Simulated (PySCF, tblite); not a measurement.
**CH8B2N2: geometry, infrared bands, NMR shifts and spin-spin couplings**

Aim: predict the infrared bands, NMR shifts and spin-spin couplings of CH8B2N2 (`BNCBN`).

The runs use tblite 0.8.0 and PySCF 2.14.0, with density-fitted response routines of our own; the level of theory stands in each step. All values are computed, except where a source is named. Atoms are numbered from 0 throughout.

## Step 1: Starting geometry

13 atoms, charge 0, multiplicity 1; geometry from: force field or distance geometry start.

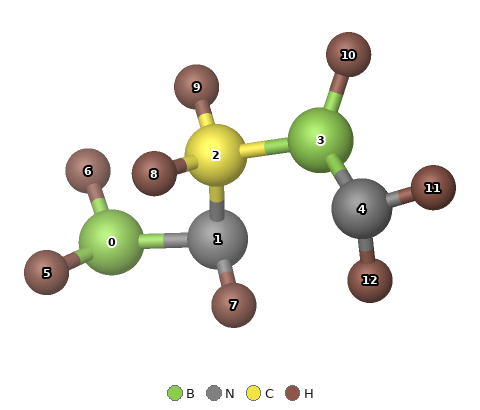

The starting geometry (boron green, nitrogen grey, carbon yellow, hydrogen brown), atoms numbered.

## Step 2: Geometry optimisation with GFN2-xTB

What the job is given:

```
{"job": {"kind": "relax", "xc": "GFN2-xTB", "basis": "xTB"}, "charge": 0, "multiplicity": 1}
B     -2.230100    -0.251100    -0.909100
N     -0.857600     0.388900    -0.770100
C     -0.311100    -0.160600     0.492200
B      1.122400     0.396000     0.806400
N      2.384700    -0.045100     0.089100
H     -2.277800    -1.399000    -1.188300
H     -3.040000     0.082900    -0.082700
H     -0.212500     0.074600    -1.547600
H     -0.342200    -1.262600     0.367600
H     -1.028900     0.164100     1.287100
H      1.297800     0.742700     1.942600
H      3.226000     0.467200     0.417500
H      2.264700     0.218700    -0.922400
```

Launch:

```
OMP_NUM_THREADS=1 python probes_run.py task.json out
```

This one command runs all jobs of the session in turn.

Standard output:

```text
step      E/eV     max force
  0    -394.33371    3.585
  1    -394.82527    2.413
  2    -395.14140    2.128
  3    -395.25684    1.017
  4    -395.38343    0.703
  5    -395.41508    0.787
  6    -395.49010    0.702
  7    -395.52664    0.606
  8    -395.57412    0.598
  9    -395.62818    0.658
 10    -395.70225    0.955
 11    -395.79519    1.234
 12    -395.88328    1.111
 13    -396.01153    0.996
 14    -396.10312    0.743
 15    -396.20143    0.969
 16    -396.27593    0.924
 17    -396.34075    0.734
 18    -396.39889    0.565
 19    -396.44612    0.717
 20    -396.48705    0.836
 21    -396.52638    0.523
 22    -396.55631    0.425
 23    -396.57736    0.436
 24    -396.59898    0.415
 25    -396.61206    0.294
 26    -396.62025    0.178
 27    -396.62250    0.158
 28    -396.62441    0.114
 29    -396.62803    0.172
 30    -396.63143    0.176
 31    -396.63565    0.196
 32    -396.64017    0.232
 33    -396.64556    0.227
 34    -396.65079    0.174
 35    -396.65430    0.135
 36    -396.65621    0.137
 37    -396.65786    0.167
 38    -396.65991    0.174
 39    -396.66225    0.138
 40    -396.66469    0.171
 41    -396.66699    0.191
 42    -396.66907    0.168
 43    -396.67063    0.120
 44    -396.67165    0.074
 45    -396.67229    0.070
 46    -396.67285    0.086
 47    -396.67345    0.088
 48    -396.67411    0.071
 49    -396.67477    0.068
 50    -396.67541    0.070
 51    -396.67609    0.091
 52    -396.67681    0.077
 53    -396.67741    0.061
 54    -396.67780    0.046
 55    -396.67806    0.043
 56    -396.67829    0.041
 57    -396.67852    0.038
 58    -396.67878    0.047
 59    -396.67912    0.063
 60    -396.67959    0.072
 61    -396.68025    0.080
 62    -396.68117    0.098
 63    -396.68250    0.110
 64    -396.68441    0.127
 65    -396.68684    0.161
 66    -396.68991    0.176
 67    -396.69410    0.220
 68    -396.69500    0.531
 69    -396.70241    0.419
 70    -396.70776    0.376
 71    -396.71312    0.160
 72    -396.71982    0.264
 73    -396.72288    0.204
 74    -396.72741    0.223
 75    -396.73249    0.196
 76    -396.73732    0.343
 77    -396.74036    0.348
 78    -396.74593    0.271
 79    -396.75014    0.136
 80    -396.75470    0.156
 81    -396.75907    0.217
 82    -396.76454    0.355
 83    -396.76460    0.435
 84    -396.77163    0.201
 85    -396.77396    0.290
 86    -396.77741    0.209
 87    -396.77878    0.111
 88    -396.78061    0.120
 89    -396.78151    0.090
 90    -396.78212    0.060
 91    -396.78261    0.056
 92    -396.78324    0.059
 93    -396.78358    0.056
 94    -396.78401    0.043
 95    -396.78438    0.052
 96    -396.78462    0.036
 97    -396.78478    0.038
 98    -396.78493    0.038
 99    -396.78510    0.028
100    -396.78527    0.034
101    -396.78545    0.032
102    -396.78564    0.036
103    -396.78588    0.052
104    -396.78614    0.052
105    -396.78633    0.041
106    -396.78644    0.028
107    -396.78651    0.024
108    -396.78657    0.019
109    -396.78662    0.019
110    -396.78667    0.021
111    -396.78672    0.020
112    -396.78677    0.019
113    -396.78683    0.017
114    -396.78687    0.015
115    -396.78689    0.010
116    -396.78691    0.010
```

The steps of the relaxation: (not every step is listed)

```tsv
step	energy from step 0 (eV)	largest force (eV/Å)
0	0.0000	3.5852
1	-0.4916	2.4129
2	-0.8077	2.1284
3	-0.9231	1.0173
4	-1.0497	0.7027
5	-1.0814	0.7872
6	-1.1564	0.7023
7	-1.1929	0.6059
8	-1.2404	0.5984
18	-2.0652	0.5654
28	-2.2907	0.1142
38	-2.3262	0.1737
48	-2.3404	0.0706
58	-2.3451	0.0472
68	-2.3613	0.5314
78	-2.4122	0.2714
88	-2.4469	0.1196
98	-2.4512	0.0383
108	-2.4529	0.0190
111	-2.4530	0.0199
112	-2.4531	0.0191
113	-2.4531	0.0175
114	-2.4532	0.0154
115	-2.4532	0.0100
116	-2.4532	0.0096
```

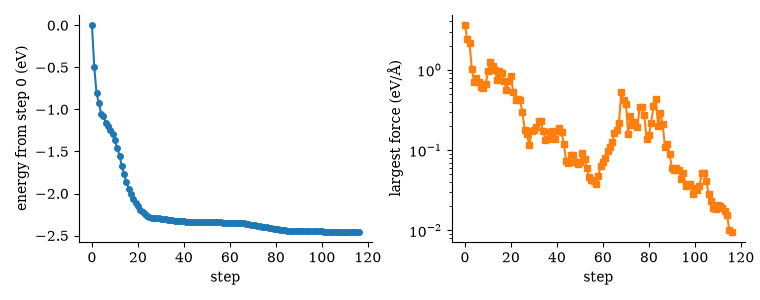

Energy and largest force along the relaxation.

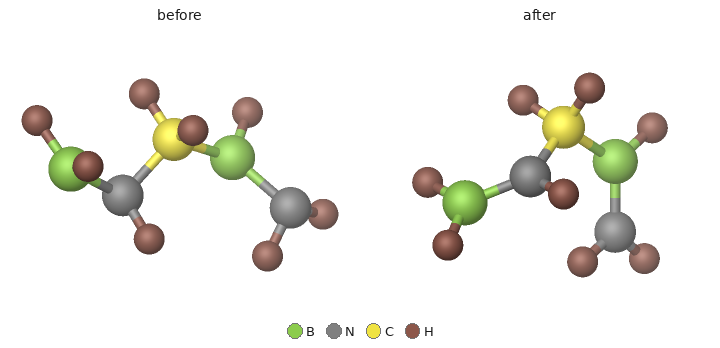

The geometry before (left) and after (right).

Close pairs (by a distance rule), those that changed most:

```tsv
bond	before (Å)	after (Å)	change (Å)
B0–N1	1.521	1.373	-0.148
B3–N4	1.517	1.376	-0.141
N1–H7	1.058	1.010	-0.048
N4–H12	1.052	1.009	-0.043
N4–H11	1.038	1.006	-0.033
B0–H6	1.204	1.173	-0.031
B3–H10	1.201	1.171	-0.030
C2–B3	1.570	1.599	+0.029
```

The final coordinates are the input of the step that follows.

## Step 3: Harmonic vibrations with GFN2-xTB

What the job is given:

```
{"job": {"kind": "ir", "xc": "GFN2-xTB", "basis": "xTB"}, "charge": 0, "multiplicity": 1}
B     -1.691202    -0.079246    -1.120297
N     -0.759935    -0.776179    -0.391544
C     -0.258981    -0.476709     0.944097
B      1.172697     0.234316     0.955535
N      1.685159     0.699772    -0.234076
H     -1.924532    -0.424437    -2.218792
H     -2.234573     0.840253    -0.634163
H     -0.268859    -1.559582    -0.798801
H     -0.247426    -1.401055     1.534417
H     -0.983490     0.182774     1.430402
H      1.776606     0.370908     1.949782
H      2.559578     1.186102    -0.335965
H      1.170570     0.619827    -1.098324
```

Standard output:

```text
mode    cm-1     km/mol
  1      52.8      6.95
  2     117.2      7.35
  3     201.1      1.17
  4     372.2      1.97
  5     379.9     17.99
  6     484.0      0.20
  7     552.5      1.42
  8     641.8    200.32
  9     767.7     64.38
 10     773.5     33.90
 11     800.3      5.87
 12     847.0     77.66
 13     858.9     77.45
 14     860.1     25.79
 15     920.3     13.95
 16    1034.3      3.14
 17    1083.5     85.10
 18    1170.5     33.42
 19    1177.7     37.68
 20    1279.8      5.10
 21    1320.9     23.40
 22    1379.3    121.22
 23    1462.0     12.21
 24    1492.7     98.53
 25    1537.7    120.13
 26    2586.3    200.96
 27    2611.1    211.95
 28    2629.0    170.49
 29    2909.0     76.36
 30    2961.5     36.14
 31    3424.2      9.04
 32    3452.4      1.07
 33    3513.7      0.15
```

Which atoms move in the most intense modes:

```tsv
cm⁻¹	km/mol	atoms
642	200.3	H11 43 %, H12 29 %, N4 21 %
1084	85.1	H10 44 %, B3 22 %, N4 15 %, H12 11 %
1379	121.2	B3 54 %, N4 14 %, H11 14 %, H12 11 %
1493	98.5	N1 48 %, B0 30 %
1538	120.1	H12 36 %, H11 33 %, N4 22 %
2586	201.0	H5 73 %, H6 22 %
2611	211.9	H6 70 %, H5 19 %, B0 11 %
2629	170.5	H10 92 %
```

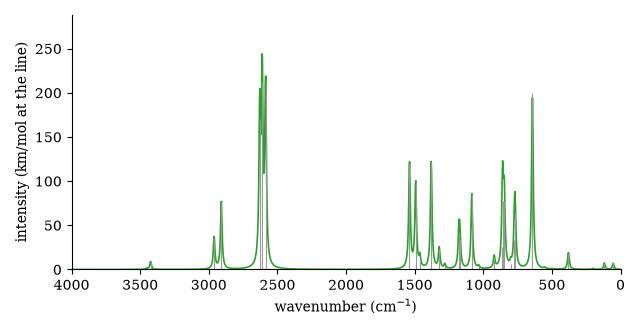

The infrared spectrum from these modes, unscaled. Lines are broadened to a width of 14 cm⁻¹ (Lorentzian).

## Step 4: Nuclear shieldings: PBE0/pcSseg-1

Settings changed since step 3:

```diff
@@ -1,2 +1,2 @@
-{"job": {"kind": "ir", "xc": "GFN2-xTB", "basis": "xTB"}, "charge": 0, "multiplicity": 1}
+{"job": {"kind": "nmr", "xc": "PBE0", "basis": "pcSseg-1"}, "charge": 0, "multiplicity": 1}
 B     -1.691202    -0.079246    -1.120297
```

With the program's defaults for keys left out, this is: GIAO PBE0/pcSseg-1 NMR shielding, non-relativistic, gas phase.

Standard output:

```text
coarse grid: 10344 points
cycle   1  E = -201.8501354422  dE =  3.756e-01  |g| = 4.217e-01  |ddm| = 2.915e+00
cycle   2  E = -201.8503684346  dE = -2.330e-04  |g| = 4.554e-01  |ddm| = 6.926e-01
cycle   3  E = -201.8952853550  dE = -4.492e-02  |g| = 8.413e-02  |ddm| = 3.455e-01
cycle   4  E = -201.8968720779  dE = -1.587e-03  |g| = 1.960e-02  |ddm| = 6.780e-02
cycle   5  E = -201.8969538875  dE = -8.181e-05  |g| = 6.691e-03  |ddm| = 1.647e-02
cycle   6  E = -201.8969622466  dE = -8.359e-06  |g| = 2.085e-03  |ddm| = 4.852e-03
final grid: 98584 points
cycle   7  E = -201.9186538857  dE = -3.406e-05  |g| = 7.704e-03  |ddm| = 2.248e-02
cycle   8  E = -201.9186469161  dE =  6.970e-06  |g| = 9.787e-03  |ddm| = 1.155e-02
cycle   9  E = -201.9186673324  dE = -2.042e-05  |g| = 1.019e-03  |ddm| = 6.099e-03
cycle  10  E = -201.9186675853  dE = -2.529e-07  |g| = 2.165e-04  |ddm| = 8.420e-04
cycle  11  E = -201.9186675944  dE = -9.151e-09  |g| = 5.969e-05  |ddm| = 1.653e-04
cycle  12  E = -201.9186675952  dE = -7.716e-10  |g| = 1.817e-05  |ddm| = 5.570e-05
converged SCF energy = -201.9186675952

GIAO shielding tensors (ppm)
atom      isotropic    diamagn.    paramagn.     s11        s22        s33       span
  0 B       65.517     197.817    -132.300     28.436     49.646    118.468     90.032
  1 N      125.316     322.419    -197.102      4.681    157.081    214.187    209.507
  2 C      138.268     248.088    -109.820    119.281    122.812    172.709     53.428
  3 B       61.116     194.292    -133.176     16.063     43.129    124.155    108.092
  4 N      151.755     318.299    -166.543     44.959    180.004    230.303    185.344
  5 H       27.051      30.721      -3.671     24.767     27.281     29.104      4.337
  6 H       27.131      31.822      -4.690     24.389     27.427     29.578      5.189
  7 H       27.262      33.190      -5.929     22.451     27.182     32.152      9.702
  8 H       28.430      29.668      -1.238     23.705     27.440     34.146     10.441
  9 H       28.508      30.883      -2.375     24.967     27.950     32.608      7.641
 10 H       26.683      29.668      -2.986     25.954     26.753     27.341      1.386
 11 H       27.147      29.315      -2.168     22.895     23.805     34.741     11.846
 12 H       26.931      33.084      -6.153     21.796     27.748     31.247      9.451
```

It took 15 s on 1 thread of Arm Neoverse V1, shared host; peak memory 0.55 GiB.

The references, computed at this level on geometries of the same kind, shield at (ppm): 1H TMS 31.72, 13C TMS 186.9, 15N NH3 267.7, 11B BF3·OEt2 100.1. Their shielding less the atom's gives the shift. The references are single molecules in the gas phase, so shifts against H2O, NH3, PH3, H3PO4 or CFCl3 are not on the usual liquid scales and can be off by tens of ppm. Atoms listed in one row are averaged.

```tsv
atoms	environment	σ (ppm)	δ (ppm)	δ scaled to CDCl3
C2	sp3 CH2 bonded to B and N	138.3	48.7	45.6
H10	hydrogen on a boron bonded to C, N	26.68	5.03	–
H11, H12	hydrogen on a nitrogen bonded to B	27.04	4.68	–
H5, H6	hydrogen on a boron bonded to N	27.09	4.63	–
H7	hydrogen on a nitrogen bonded to C, B	27.26	4.46	–
H8, H9	hydrogen on an sp3 CH2 bonded to B and N	28.47	3.25	3.17
B3	boron bonded to C, N, H	61.1	39.0	–
B0	boron bonded to N, 2 H	65.5	34.6	–
N1	nitrogen bonded to C, B, H	125.3	142.4	–
N4	nitrogen bonded to B, 2 H	151.8	116.0	–
```

The scaled column applies a straight-line fit of computed shieldings to shifts measured in CDCl3 (root-mean-square error 0.16 ppm for H, 1.9 ppm for C).

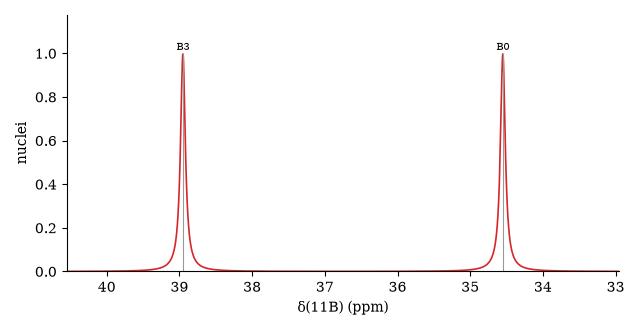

11B lines at the computed shifts, without couplings. Lines are broadened to a width of 0.08 ppm (Lorentzian).

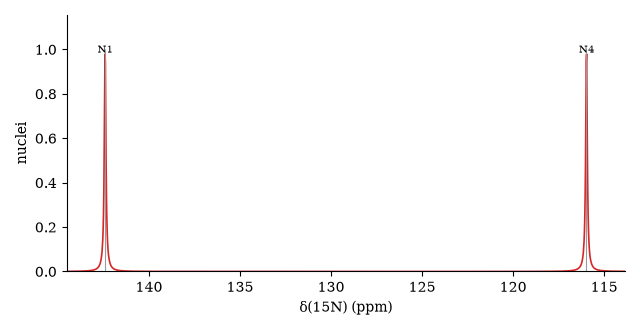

15N lines at the computed shifts, without couplings. Lines are broadened to a width of 0.11 ppm (Lorentzian).

Charges from the same density, by scheme (e):

```tsv
atoms	Mulliken	IAO	Hirshfeld	ESP fit
B0	0.10	-0.07	0.07	0.07
N1	-0.51	-0.34	-0.15	-0.29
C2	-0.19	-0.30	-0.09	-0.28
B3	0.24	0.12	0.13	0.43
N4	-0.43	-0.52	-0.23	-0.86
```

ESP fit charges:

B0 0.07; N1 -0.29; C2 -0.28; B3 0.43; N4 -0.86; H5 -0.10; H6 -0.05; H7 0.27; H8 0.10; H9 0.13; H10 -0.14; H11 0.37; H12 0.36

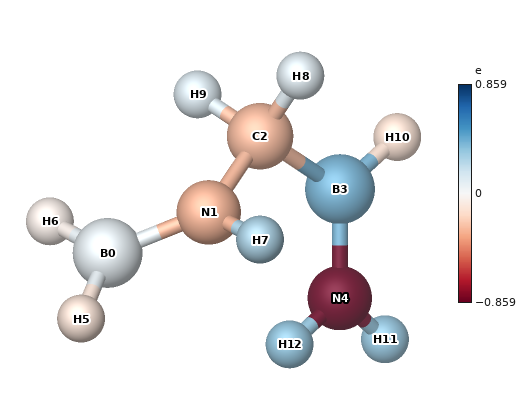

ESP fit charges, as colours on the atoms.

Mayer bond orders: B0–N1 1.41, N1–C2 0.91, C2–B3 0.97, B3–N4 1.43.

The fields below are evaluated on a grid from the run's orbitals.

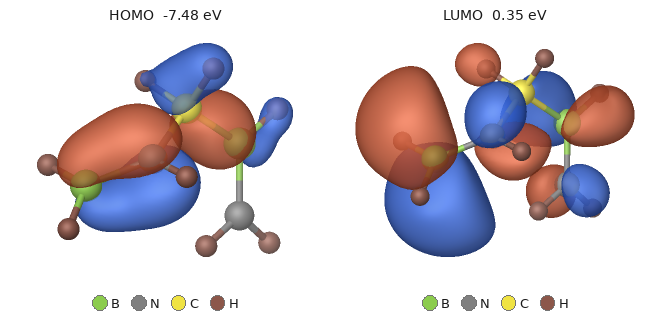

PBE0/pcSseg-1 orbitals near the gap, drawn at the value that encloses 70 % of each; the two colours are the two signs.

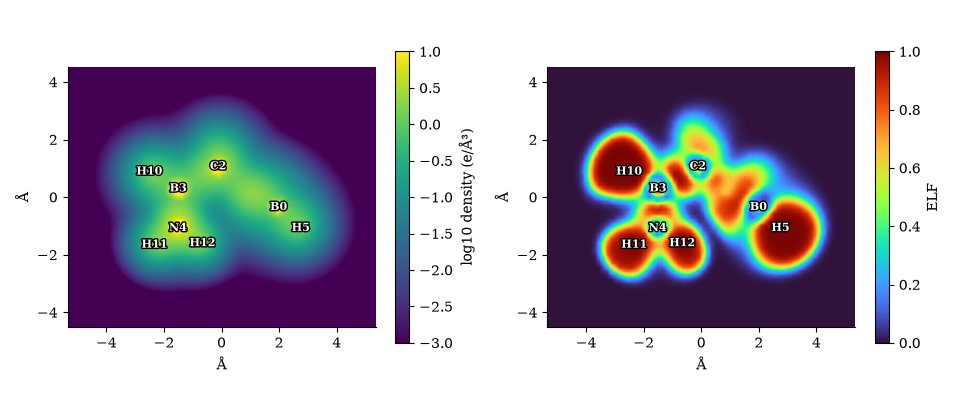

Density (left) and ELF (right) in a plane through or near 8 of the atoms.

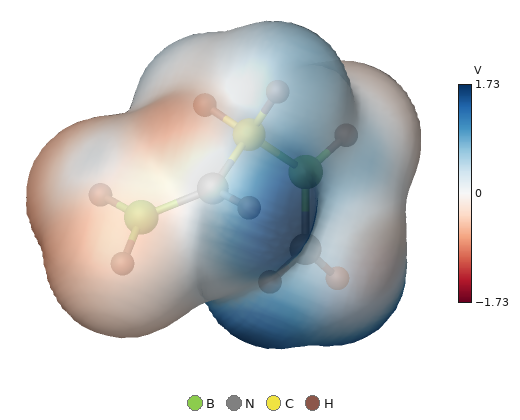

The potential that a unit positive charge feels on the 0.002 e/bohr³ surface, from -0.67 to 1.73 V.

(Continued in part 2 of 2.)
